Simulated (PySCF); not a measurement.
# C3H3OS− (SMILES C=CC(=O)[S-]): levels of theory compared

We compute a comparison of 6 runs (HF/STO-3G, HF/def2-SVP, B3LYP/6-31G*, PBE0/def2-SVP, TPSSh/6-31+G*, PBE0/6-311+G**) of C3H3OS−. 

The calculation is run with PySCF 2.14.0.

## Step 1: Starting point

C3H3OS−: 8 atoms, total charge -1, spin state singlet. As SMILES, `C=CC(=O)[S-]`. Geometry: relaxed at GFN2-xTB. This is one conformer, not always the lowest.

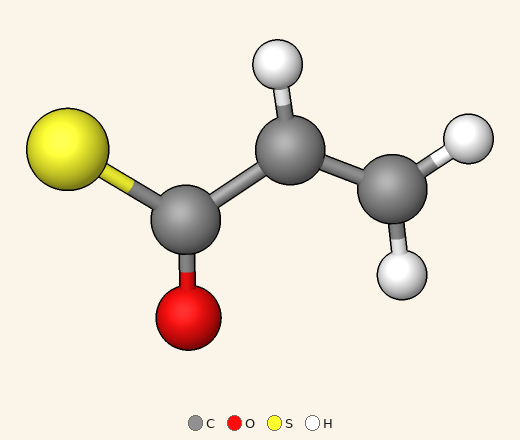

The structure, seen from a chosen angle (carbon grey, oxygen red, sulfur yellow, hydrogen white).

## Step 2: Energy and gradient at HF/STO-3G (run 1)

The input, input.py:

```python
import pyscf.grad
from pyscf import gto, scf

mol = gto.Mole()
mol.atom = [
    ('C', (0.328900, -0.104350, 1.241910)),
    ('C', (-0.442690, -0.015560, 0.167100)),
    ('C', (0.102010, 0.113610, -1.210280)),
    ('O', (1.313060, 0.180450, -1.420300)),
    ('S', (-1.116810, 0.149420, -2.397840)),
    ('H', (-0.063930, -0.204070, 2.244490)),
    ('H', (1.402550, -0.079460, 1.138110)),
    ('H', (-1.523090, -0.040040, 0.236820)),
]
mol.charge = -1
mol.max_memory = 1860
mol.verbose = 4
mol.basis = 'sto-3g'
mol.build()

mf = scf.RHF(mol)
mf.conv_tol = 1e-10
mf.kernel()
if not mf.converged:
    mf = mf.newton().run(mf.mo_coeff, mf.mo_occ)

energy = mf.e_tot
print('Final energy', energy)
grad = mf.Gradients().kernel()
dip = mf.dip_moment()
pop, q = mf.mulliken_pop()
```

On the command line:

```bash
$ OMP_NUM_THREADS=1 python input.py
```

The program printed:

```text
PySCF version 2.14.0

[... 66 lines left out ...]
converged SCF energy = -580.750228073616
Final energy -580.7502280736157
[... 12 lines left out ...]
WARN: System has nonzero charge -1; the dipole moment is origin-dependent.
[... 2 lines left out ...]
Dipole moment(X, Y, Z, Debye):  0.67741, -0.69195,  8.71685
[... 41 lines left out ...]
charge of    7H =      0.03823
```

It took 1.8 s on 1 thread of Intel Xeon at 2.70GHz, shared host; peak memory 0.12 GiB.

## Step 3: Energy and forces at HF/def2-SVP (run 2)

The input, job.py:

```python
import pyscf.grad
from pyscf import gto

mol = gto.M(
    atom=[
    ('C', (0.328900, -0.104350, 1.241910)),
    ('C', (-0.442690, -0.015560, 0.167100)),
    ('C', (0.102010, 0.113610, -1.210280)),
    ('O', (1.313060, 0.180450, -1.420300)),
    ('S', (-1.116810, 0.149420, -2.397840)),
    ('H', (-0.063930, -0.204070, 2.244490)),
    ('H', (1.402550, -0.079460, 1.138110)),
    ('H', (-1.523090, -0.040040, 0.236820)),
],
    basis='def2-svp',
    max_memory=1860,
    verbose=4,
    charge=-1,
)

calc0 = mol.RHF()
calc0.conv_tol = 1e-10
calc0.kernel()
if not calc0.converged:
    calc0 = calc0.newton().run(calc0.mo_coeff, calc0.mo_occ)

e_final = calc0.e_tot
print(f'total energy: {e_final:.8f} hartree')
grad = calc0.Gradients().kernel()
dip = calc0.dip_moment()
pop, q = calc0.mulliken_pop()
```

On the command line:

```bash
$ OMP_NUM_THREADS=1 python job.py
```

The program printed:

```text
PySCF version 2.14.0

[... 68 lines left out ...]
converged SCF energy = -587.469793907406
total energy: -587.46979391 hartree
[... 12 lines left out ...]
WARN: System has nonzero charge -1; the dipole moment is origin-dependent.
[... 2 lines left out ...]
Dipole moment(X, Y, Z, Debye):  0.36816, -0.79142,  9.77953
[... 98 lines left out ...]
charge of    7H =      0.01503
```

It took 6.9 s on 1 thread of Intel Xeon at 2.70GHz, shared host; peak memory 0.18 GiB.

## Step 4: Energy and gradient at B3LYP/6-31G(d) (spherical functions) (run 3)

The input, job.py:

```python
import pyscf.grad
from pyscf import gto, dft

system = gto.M(
    atom='''
C    0.328900  -0.104350   1.241910
C   -0.442690  -0.015560   0.167100
C    0.102010   0.113610  -1.210280
O    1.313060   0.180450  -1.420300
S   -1.116810   0.149420  -2.397840
H   -0.063930  -0.204070   2.244490
H    1.402550  -0.079460   1.138110
H   -1.523090  -0.040040   0.236820
''',
    charge=-1,
    basis='6-31g*',
    max_memory=1860,
    verbose=4,
)

ks = dft.RKS(system, xc='b3lyp')
ks.grids.level = 5
ks.conv_tol = 1e-10
ks.kernel()
if not ks.converged:
    ks = ks.newton().run(ks.mo_coeff, ks.mo_occ)

e_tot = ks.e_tot
print('E = %.10f Eh' % e_tot)
grad = ks.Gradients().kernel()
ks.analyze()
```

On the command line:

```bash
$ OMP_NUM_THREADS=1 python job.py
```

The program printed:

```text
PySCF version 2.14.0

[... 107 lines left out ...]
MO #5   energy= -10.0173920479119  occ= 2
[... 14 lines left out ...]
MO #20  energy= -0.103548659096116 occ= 2
[... 14 lines left out ...]
MO #35  energy= 0.626506944677066  occ= 0
[... 14 lines left out ...]
MO #50  energy= 1.06732496040844   occ= 0
[... 14 lines left out ...]
MO #65  energy= 2.00118313395048   occ= 0
[... 14 lines left out ...]
MO #80  energy= 3.25172868532418   occ= 0
[... 92 lines left out ...]
WARN: System has nonzero charge -1; the dipole moment is origin-dependent.
Location of origin: [0. 0. 0.]

Dipole moment(X, Y, Z, Debye):  0.81170, -0.73985,  9.43187
```

Wall time 34 s (1 thread of Intel Xeon at 2.70GHz, shared host); peak memory 0.79 GiB.

Runs 4 to 5 aren't shown in full; the table further down has their settings and results.

## Step 5: Energy and gradient at PBE0/6-311+G(d,p) (run 6)

The input, calc.py:

```python
# C=CC(=O)[S-]
import pyscf.grad
from pyscf import gto, dft

system = gto.M(
    atom='''
C        0.328900      -0.104350       1.241910
C       -0.442690      -0.015560       0.167100
C        0.102010       0.113610      -1.210280
O        1.313060       0.180450      -1.420300
S       -1.116810       0.149420      -2.397840
H       -0.063930      -0.204070       2.244490
H        1.402550      -0.079460       1.138110
H       -1.523090      -0.040040       0.236820
''',
    spin=0,
    verbose=3,
    basis='6-311+g**',
    max_memory=1860,
    charge=-1,
)

calc0 = dft.RKS(system)
calc0.xc = 'pbe0'
calc0.conv_tol = 1e-10
calc0.grids.level = 5
calc0.kernel()
if not calc0.converged:
    calc0 = calc0.newton().run(calc0.mo_coeff, calc0.mo_occ)

e_tot = calc0.e_tot
print('E = %.10f Eh' % e_tot)
grad = calc0.Gradients().kernel()
calc0.analyze()
```

On the command line:

```bash
$ OMP_NUM_THREADS=1 python calc.py
```

The program printed:

```text
converged SCF energy = -589.279316038568
[... 30 lines left out ...]
MO #21  energy= -0.0773697082186708 occ= 2
[... 22 lines left out ...]
MO #44  energy= 0.359182282190993  occ= 0
[... 22 lines left out ...]
MO #67  energy= 0.935156978500624  occ= 0
[... 22 lines left out ...]
MO #90  energy= 1.88712127640576   occ= 0
[... 22 lines left out ...]
MO #113 energy= 3.11221305803559   occ= 0
[... 22 lines left out ...]
MO #136 energy= 189.515173856844   occ= 0
[... 10 lines left out ...]
WARN: System has nonzero charge -1; the dipole moment is origin-dependent.
Location of origin: [0. 0. 0.]

Dipole moment(X, Y, Z, Debye):  0.54280, -0.77109,  9.60836
```

Wall time 66 s (1 thread of Intel Xeon at 2.70GHz, shared host); peak memory 1.5 GiB.

## Step 6: All runs side by side

| run | level | integration grid | energy (Eh) | HOMO energy (eV) | LUMO energy (eV) | HOMO–LUMO gap (eV) | wall time |
| --- | --- | --- | --- | --- | --- | --- | --- |
| 1 | HF/STO-3G | – | -580.750228 | 2.66 | 12.46 | 9.79 | 1.8 s |
| 2 | HF/def2-SVP | – | -587.469794 | -2.95 | 7.39 | 10.35 | 6.9 s |
| 3 | B3LYP/6-31G* (spherical functions) | 5 | -589.554350 | -0.02 | 3.75 | 3.77 | 34 s |
| 4 | PBE0/def2-SVP | 5 | -588.935470 | -0.15 | 3.81 | 3.96 | 32 s |
| 5 | TPSSh/6-31+G* (spherical functions) | 5 | -589.587222 | -0.29 | 2.70 | 2.99 | 66 s |
| 6 | PBE0/6-311+G** | 5 | -589.279316 | -0.95 | 3.01 | 3.96 | 66 s |

## Step 7: Outcome

| quantity | value |
| --- | --- |
| run 6: total energy | -589.27932 Eh |
| run 6: HOMO energy | -0.95 eV |
| run 6: LUMO energy | 3.01 eV |
| run 6: HOMO–LUMO gap (to an unbound level, set by the basis) | 3.96 eV |
| run 6: largest force on an atom | 0.975 eV/Å |

In words: The HOMO–LUMO gap runs from 2.99 eV (TPSSh/6-31+G*) to 10.35 eV (HF/def2-SVP). The two ends differ in method and basis. The empty levels of an anion lie above zero and hang on the basis. Totals of different functionals can't be ranked against each other. In run 1 the HOMO lies above zero, so the outermost electron may be held by the basis alone. In run 1 the basis is minimal, so the values are rough. All runs together took 3.5 min, the longest 66 s.
